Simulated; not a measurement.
## Geometry relaxation, with input and output: SiNH3F3

System: SiNH3F3, multiplicity 2.
Method: UKS PBE0-D4/def2-SVP.

The input holds or restrains some coordinates. It belongs to a series of runs on one base structure; here: pulled along the bonds that form and break, towards end A.

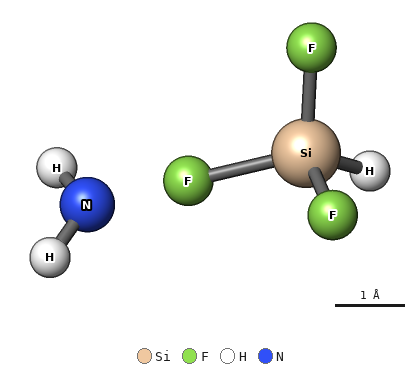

Figure 1. The input geometry (ball-and-stick view, seen at a tilt).

### Results in brief

```json
{"quantity": "outcome", "value": "converged under the restraints of the input"}
{"quantity": "total energy", "value": "−17546.8010 eV"}
{"quantity": "mean-field energy", "value": "−17546.7113 eV"}
{"quantity": "⟨S²⟩", "value": "0.753"}
{"quantity": "largest force (length of the vector) at the end, held atoms and coordinates included", "value": "0.372 eV/Å"}
{"quantity": "hardware", "value": "4 threads of Arm Neoverse V1, 24 GiB of memory available, shared host"}
{"quantity": "wall time", "value": "19 s (CPU time 71 s)"}
{"quantity": "peak memory", "value": "0.26 GiB"}
```

### The input
```yaml
crystal:
  periodic: [false, false, false]
  atoms:
    - { symbol: Si, position_ang: [0.0, 0.0, 0.0] }
    - { symbol: F, position_ang: [0.0, 0.0, 1.84] }
    - { symbol: F, position_ang: [1.4994, 0.0, -0.5295] }
    - { symbol: H, position_ang: [-0.6877, 1.1914, -0.4862] }
    - { symbol: F, position_ang: [-0.7489, -1.2974, -0.5295] }
    - { symbol: "N", position_ang: [0.0, 0.0, 3.42] }
    - { symbol: H, position_ang: [-0.496, -0.7725, 3.95] }
    - { symbol: H, position_ang: [0.496, 0.7725, 3.95] }
magnetization:
  spin_polarized: true
  initial_magnetization: 1
basis:
  gaussian: { orbitals: def2-SVP }
hamiltonian:
  xc: pbe0
  dispersion: d4
relax:
  f_tol: 0.15
  max_steps: 25
  restrain:
    - { distance: [1, 5], at: 2.48, k: 30.0 }
    - { distance: [0, 1], at: 1.59, k: 30.0 }
```

Launched with:
```bash
dft run input.yaml --threads 4 --pin off --max-ram 5120MiB --backend cpu --events-out ev --progress --plain --runs-dir out
```

### Log
```
The last accepted step is kept in [file] (removed where the run ends without a failure and the disk answers)
Engine: dft, aarch64-unknown-linux-gnu
Functional definition: PBE0
  parameter a = 0.25
  parameter kappa = 0.804
  parameter beta = 0.06672455060314922
  exchange = (1 - a)*pbe_x(kappa = kappa, mu = beta*pi^2/3) + a*exact_x
  correlation = pbe_c(beta = beta)
908 factors; integrals over basis functions are off by at most 3.7e-4 eV
mean field evaluation 1: about -17536.2441 eV, gradient 4.1e1 eV
mean field evaluation 2: about -17507.0769 eV, gradient 8.0e1 eV
mean field evaluation 4: about -17542.3937 eV, gradient 4.8e0 eV
mean field evaluation 8: about -17542.5414 eV, gradient 5.4e-1 eV
mean field evaluation 16: about -17542.5436 eV, gradient 2.6e-3 eV
mean field -17542.54358576 eV, -644.6765860134 hartree, gradient 3.1e-5 eV, S^2 0.755082; 2 other end points of the search recorded, 0 dependent functions left out
the calculation of the forces begins
reference -17542.54361206 eV, -644.6765869799 hartree; 26, 25 occupied and 63, 64 virtual orbitals, 908 factors
relax step   1: F+E_penalty+E_count = -17542.64040337 eV  Δ(F+E_penalty+E_count) = +0.000e0 eV  max|allowed force component| = 8.324e0 eV/Å  E_restraint = 13.08750000 eV  max|allowed force component, restraints' pulls added| = 4.240e1 eV/Å  Δτ_max = 0.0000 Å  (56 SCF iters, accepted)
  distance F 1 - N 5 = 1.5800 Å
  distance Si 0 - F 1 = 1.8400 Å
these checks for a lower state are left out or cut short: starts, cluster_reference, orbital_swaps, neighbouring_geometries, increment
908 factors; integrals over basis functions are off by at most 4.3e-4 eV
mean field evaluation 32: about -17544.6052 eV, gradient 3.9e-2 eV
mean field -17544.62636330 eV, -644.7531266764 hartree, gradient 3.1e-8 eV, S^2 0.752216; 0 other end points of the search recorded, 0 dependent functions left out
the calculation of the forces begins
reference -17544.62638787 eV, -644.7531275794 hartree; 26, 25 occupied and 63, 64 virtual orbitals, 908 factors
relax step   2: F+E_penalty+E_count = -17544.72247095 eV  Δ(F+E_penalty+E_count) = -2.082e0 eV  max|allowed force component| = 4.441e0 eV/Å  E_restraint = 4.52172646 eV  max|allowed force component, restraints' pulls added| = 2.325e1 eV/Å  Δτ_max = 0.1949 Å  (120 SCF iters, accepted)
  distance F 1 - N 5 = 1.9375 Å
  distance Si 0 - F 1 = 1.6743 Å
these checks for a lower state are left out or cut short: starts, cluster_reference, orbital_swaps, neighbouring_geometries, increment
909 factors; integrals over basis functions are off by at most 3.6e-4 eV
mean field -17545.26811750 eV, -644.7767107081 hartree, gradient 2.0e-5 eV, S^2 0.753146; 0 other end points of the search recorded, 0 dependent functions left out
the calculation of the forces begins
reference -17545.26814221 eV, -644.7767116165 hartree; 26, 25 occupied and 63, 64 virtual orbitals, 909 factors
relax step   3: F+E_penalty+E_count = -17545.36166393 eV  Δ(F+E_penalty+E_count) = -6.392e-1 eV  max|allowed force component| = 3.026e0 eV/Å  E_restraint = 0.56227755 eV  max|allowed force component, restraints' pulls added| = 5.318e0 eV/Å  Δτ_max = 0.1940 Å  (64 SCF iters, accepted)
  distance F 1 - N 5 = 2.3028 Å
  distance Si 0 - F 1 = 1.5121 Å
these checks for a lower state are left out or cut short: starts, cluster_reference, orbital_swaps, neighbouring_geometries, increment
909 factors; integrals over basis functions are off by at most 4.0e-4 eV
mean field evaluation 64: about -17545.9394 eV, gradient 2.1e-3 eV
mean field -17545.93944701 eV, -644.8013816128 hartree, gradient 2.1e-5 eV, S^2 0.753656; 0 other end points of the search recorded, 0 dependent functions left out
the calculation of the forces begins
reference -17545.93947347 eV, -644.8013825853 hartree; 26, 25 occupied and 63, 64 virtual orbitals, 909 factors
relax step   4: F+E_penalty+E_count = -17546.02960777 eV  Δ(F+E_penalty+E_count) = -6.679e-1 eV  max|allowed force component| = 2.308e0 eV/Å  E_restraint = 0.03667383 eV  max|allowed force component, restraints' pulls added| = 2.308e0 eV/Å  Δτ_max = 0.1945 Å  (43 SCF iters, accepted)
  distance F 1 - N 5 = 2.4456 Å
  distance Si 0 - F 1 = 1.5544 Å
these checks for a lower state are left out or cut short: starts, cluster_reference, orbital_swaps, neighbouring_geometries, increment
909 factors; integrals over basis functions are off by at most 4.3e-4 eV
mean field -17546.27435996 eV, -644.8136894367 hartree, gradient 1.2e-5 eV, S^2 0.754007; 0 other end points of the search recorded, 0 dependent functions left out
the calculation of the forces begins
reference -17546.27438562 eV, -644.8136903795 hartree; 26, 25 occupied and 63, 64 virtual orbitals, 909 factors
relax step   5: F+E_penalty+E_count = -17546.36302459 eV  Δ(F+E_penalty+E_count) = -3.334e-1 eV  max|allowed force component| = 2.956e0 eV/Å  E_restraint = 0.03489698 eV  max|allowed force component, restraints' pulls added| = 2.956e0 eV/Å  Δτ_max = 0.1992 Å  (41 SCF iters, accepted)
  distance F 1 - N 5 = 2.5279 Å
  distance Si 0 - F 1 = 1.5956 Å
these checks for a lower state are left out or cut short: starts, cluster_reference, orbital_swaps, neighbouring_geometries, increment
909 factors; integrals over basis functions are off by at most 4.3e-4 eV
mean field -17546.53032689 eV, -644.8230960477 hartree, gradient 5.1e-5 eV, S^2 0.753584; 0 other end points of the search recorded, 0 dependent functions left out
the calculation of the forces begins
reference -17546.53035183 eV, -644.8230969642 hartree; 26, 25 occupied and 63, 64 virtual orbitals, 909 factors
relax step   6: F+E_penalty+E_count = -17546.61942550 eV  Δ(F+E_penalty+E_count) = -2.564e-1 eV  max|allowed force component| = 1.849e0 eV/Å  E_restraint = 0.01243359 eV  max|allowed force component, restraints' pulls added| = 1.849e0 eV/Å  Δτ_max = 0.2000 Å  (36 SCF iters, accepted)
  distance F 1 - N 5 = 2.5008 Å
  distance Si 0 - F 1 = 1.6099 Å
these checks for a lower state are left out or cut short: starts, cluster_reference, orbital_swaps, neighbouring_geometries, increment
909 factors; integrals over basis functions are off by at most 5.9e-4 eV
mean field -17546.66755852 eV, -644.8281392171 hartree, gradient 2.4e-5 eV, S^2 0.753003; 0 other end points of the search recorded, 0 dependent functions left out
the calculation of the forces begins
reference -17546.66758359 eV, -644.8281401385 hartree; 26, 25 occupied and 63, 64 virtual orbitals, 909 factors
relax step   7: F+E_penalty+E_count = -17546.75650247 eV  Δ(F+E_penalty+E_count) = -1.371e-1 eV  max|allowed force component| = 1.468e0 eV/Å  E_restraint = 0.02017894 eV  max|allowed force component, restraints' pulls added| = 1.468e0 eV/Å  Δτ_max = 0.1944 Å  (34 SCF iters, accepted)
  distance F 1 - N 5 = 2.5161 Å
  distance Si 0 - F 1 = 1.5963 Å
these checks for a lower state are left out or cut short: starts, cluster_reference, orbital_swaps, neighbouring_geometries, increment
909 factors; integrals over basis functions are off by at most 4.8e-4 eV
mean field evaluation 96: about -17546.7113 eV, gradient 2.9e-5 eV
mean field -17546.71128747 eV, -644.8297462265 hartree, gradient 2.9e-5 eV, S^2 0.753163; 0 other end points of the search recorded, 0 dependent functions left out
the calculation of the forces begins
reference -17546.71131227 eV, -644.8297471380 hartree; 26, 25 occupied and 63, 64 virtual orbitals, 909 factors
relax step   8: F+E_penalty+E_count = -17546.80100125 eV  Δ(F+E_penalty+E_count) = -4.450e-2 eV  max|allowed force component| = 3.696e-1 eV/Å  E_restraint = 0.00337960 eV  max|allowed force component, restraints' pulls added| = 1.359e-1 eV/Å  Δτ_max = 0.2000 Å  (35 SCF iters, accepted)
  distance F 1 - N 5 = 2.4937 Å
  distance Si 0 - F 1 = 1.5962 Å
```

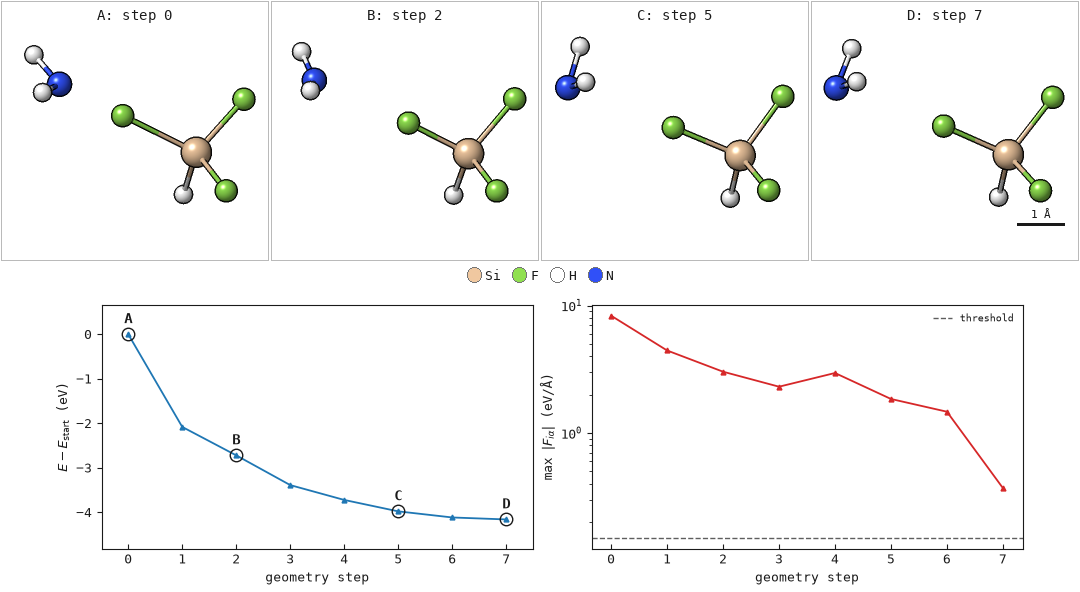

Figure 2. Frames of the restrained relaxation (ball-and-stick view, seen at a tilt) above the curves, on which the letters mark them (the first geometry is step 0 here and step 1 in the log).

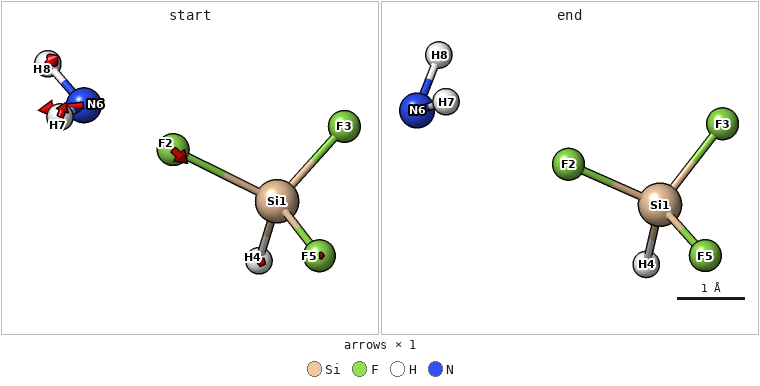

Figure 3. Before (left) and after (right) the restrained relaxation, at one scale (ball-and-stick view, seen at a tilt). The red arrows give the displacements, at true length. The atom that moves furthest after the best rigid fit is N6 (0.71 Å). By element the largest moves are N 0.71 Å, F 0.33 Å, H 0.27 Å, Si 0.08 Å. Distances before and after: Si1–F2 1.840 → 1.596 Å, N6–H8 1.060 → 1.034 Å, N6–H7 1.060 → 1.036 Å, Si1–F3 1.590 → 1.598 Å. Among the angles that change: H7–N6–H8 120.0° → 101.7°. After 7 geometry steps the energy has fallen by 4.161 eV. The largest force component goes from 8.3 to 0.37 eV/Å. (Atoms are counted from 1 in the order of the input.)

```
909 factors; integrals over basis functions are off by at most 4.8e-4 eV
mean field -17546.71128747 eV, -644.8297462265 hartree, gradient 2.9e-5 eV, S^2 0.753163; 1 other end points of the search recorded, 0 dependent functions left out
the calculation of the forces begins
reference -17546.71131227 eV, -644.8297471380 hartree; 26, 25 occupied and 63, 64 virtual orbitals, 909 factors
Total energy: -17546.80102605 eV, -644.8330440584 hartree
Atom 0 at    -0.022448     0.020669    -0.069954 Å, force    -0.067800    -0.078185    -0.230544 eV/Å
Atom 1 at    -0.096750     0.000877     1.524405 Å, force     0.059226    -0.056265    -0.105999 eV/Å
Atom 2 at     1.521844    -0.019755    -0.480175 Å, force     0.035027     0.001028    -0.009130 eV/Å
Atom 3 at    -0.680645     1.207572    -0.620712 Å, force    -0.008024     0.009897     0.010084 eV/Å
Atom 4 at    -0.710304    -1.320676    -0.609033 Å, force     0.038871     0.074118     0.033931 eV/Å
Atom 5 at    -0.342809     0.244837     3.993879 Å, force    -0.035807    -0.018343     0.369607 eV/Å
Atom 6 at    -0.249388    -0.786109     3.960401 Å, force     0.028876     0.135901    -0.037491 eV/Å
Atom 7 at     0.643302     0.546584     3.915988 Å, force    -0.050369    -0.068150    -0.030459 eV/Å
Dipole moment:     0.176394     0.040106    -0.192168 e Å
```

### Trajectory as extended XYZ (Å, eV, eV/Å), 8 frames, from step=1 to step=8
```
8
Properties=species:S:1:pos:R:3:forces:R:3 step=1 energy=-17542.64040
Si    0.0000    0.0000    0.0000   -0.2025   0.4485   2.2557
F     0.0000    0.0000    1.8400    0.0630  -0.1285  -7.8982
F     1.4994    0.0000   -0.5295    0.4536  -0.1148  -0.0542
H    -0.6877    1.1914   -0.4862   -0.1551   0.2803  -0.0784
F    -0.7489   -1.2974   -0.5295   -0.1478  -0.4976  -0.0516
N     0.0000    0.0000    3.4200   -0.0542   0.0392   8.3242
H    -0.4960   -0.7725    3.9500    0.8340   1.2526  -1.2518
H     0.4960    0.7725    3.9500   -0.7909  -1.2797  -1.2455
8
Properties=species:S:1:pos:R:3:forces:R:3 step=2 energy=-17544.72247
Si   -0.0024    0.0047   -0.0292   -0.1469   0.3127   2.1082
F     0.0005   -0.0012    1.6451    0.2116  -0.2073  -4.4413
F     1.5070   -0.0034   -0.5343    0.2041  -0.1247  -0.0486
H    -0.6925    1.2000   -0.4920   -0.0997   0.1749  -0.1139
F    -0.7497   -1.3060   -0.5340   -0.0030  -0.2618  -0.0414
N    -0.0013    0.0007    3.5826   -0.9740   0.6322   2.7633
H    -0.4989   -0.7783    3.9883    0.4587  -0.1741  -0.1145
H     0.5001    0.7775    3.9884    0.3493  -0.3520  -0.1119
8
Properties=species:S:1:pos:R:3:forces:R:3 step=3 energy=-17545.36166
Si   -0.0040    0.0093   -0.0606   -0.2288   0.3265  -2.9805
F     0.0080   -0.0074    1.4514    0.2151  -0.1921   3.0258
F     1.5110   -0.0076   -0.5398    0.4233  -0.0979  -0.4232
H    -0.6954    1.2052   -0.4979   -0.1522   0.2716  -0.4139
F    -0.7477   -1.3112   -0.5384   -0.1127  -0.4037  -0.4103
N    -0.0617    0.0397    3.7526   -1.8551   1.1890  -1.4368
H    -0.4854   -0.8137    4.0236    0.6398  -0.8768   1.3140
H     0.5380    0.7797    4.0238    1.0706  -0.2165   1.3248
8
Properties=species:S:1:pos:R:3:forces:R:3 step=4 energy=-17546.02961
Si   -0.0056    0.0137   -0.1371   -0.0501   0.0100  -0.7813
F     0.0228   -0.0174    1.4168    0.1498  -0.1114   1.5358
F     1.5239   -0.0144   -0.5891    0.1018  -0.0473  -0.4266
H    -0.7042    1.2209   -0.5419   -0.0917   0.1627  -0.4324
F    -0.7477   -1.3259   -0.5839    0.0079  -0.0919  -0.3993
N    -0.2046    0.1315    3.8473   -1.2678   0.8321  -0.0146
H    -0.4370   -0.8759    4.1008    1.8147   1.5537   0.2587
H     0.6152    0.7614    4.1021   -0.6646  -2.3079   0.2597
8
Properties=species:S:1:pos:R:3:forces:R:3 step=5 energy=-17546.36302
Si   -0.0041    0.0144   -0.1475    0.0807  -0.1730   0.5837
F     0.0428   -0.0358    1.4466    0.0723  -0.0347   0.0536
F     1.5273   -0.0150   -0.6088   -0.1150  -0.0233  -0.3058
H    -0.7059    1.2253   -0.5527   -0.0428   0.0730  -0.3103
F    -0.7468   -1.3289   -0.5971    0.0896   0.1014  -0.2793
N    -0.3573    0.2304    3.9284    1.4004  -0.8841   0.8161
H    -0.3528   -0.8846    4.0719    0.8577   2.9559  -0.2771
H     0.6597    0.6883    4.0741   -2.3429  -2.0151  -0.2808
8
Properties=species:S:1:pos:R:3:forces:R:3 step=6 energy=-17546.61943
Si   -0.0191    0.0276   -0.1155   -0.0834   0.0855   0.7168
F    -0.1105    0.0848    1.4908    0.0938  -0.0626  -0.5399
F     1.5402   -0.0247   -0.4734   -0.1329  -0.0400  -0.1590
H    -0.6867    1.2125   -0.6669    0.0709  -0.1012  -0.1650
F    -0.7213   -1.3383   -0.5623    0.1096   0.0822  -0.1502
N    -0.3313    0.2034    3.9790    1.0292  -0.4416   0.4002
H    -0.2883   -0.8761    4.0139    0.5841   1.8486  -0.1273
H     0.6799    0.6048    3.9491   -1.6712  -1.3708   0.0243
8
Properties=species:S:1:pos:R:3:forces:R:3 step=7 energy=-17546.75650
Si   -0.0343    0.0322   -0.1010   -0.0688   0.3620  -0.4566
F    -0.1480    0.1347    1.4879    0.0663  -0.0299  -0.1518
F     1.5230   -0.0416   -0.4772   -0.1527  -0.0098   0.0610
H    -0.6809    1.1907   -0.7765    0.1944  -0.3328   0.2470
F    -0.7204   -1.3362   -0.5615    0.0207  -0.0206   0.0277
N    -0.3269    0.1986    3.9969   -0.6084   1.1739   0.4446
H    -0.1888   -0.7912    3.9344    0.0414  -1.4685  -0.1747
H     0.6391    0.5068    4.1119    0.5072   0.3257   0.0028
8
Properties=species:S:1:pos:R:3:forces:R:3 step=8 energy=-17546.80100
Si   -0.0224    0.0207   -0.0700   -0.0678  -0.0782  -0.2305
F    -0.0968    0.0009    1.5244    0.0592  -0.0563  -0.1060
F     1.5218   -0.0198   -0.4802    0.0350   0.0010  -0.0091
H    -0.6806    1.2076   -0.6207   -0.0080   0.0099   0.0101
F    -0.7103   -1.3207   -0.6090    0.0389   0.0741   0.0339
N    -0.3428    0.2448    3.9939   -0.0358  -0.0183   0.3696
H    -0.2494   -0.7861    3.9604    0.0289   0.1359  -0.0375
H     0.6433    0.5466    3.9160   -0.0504  -0.0682  -0.0305
```
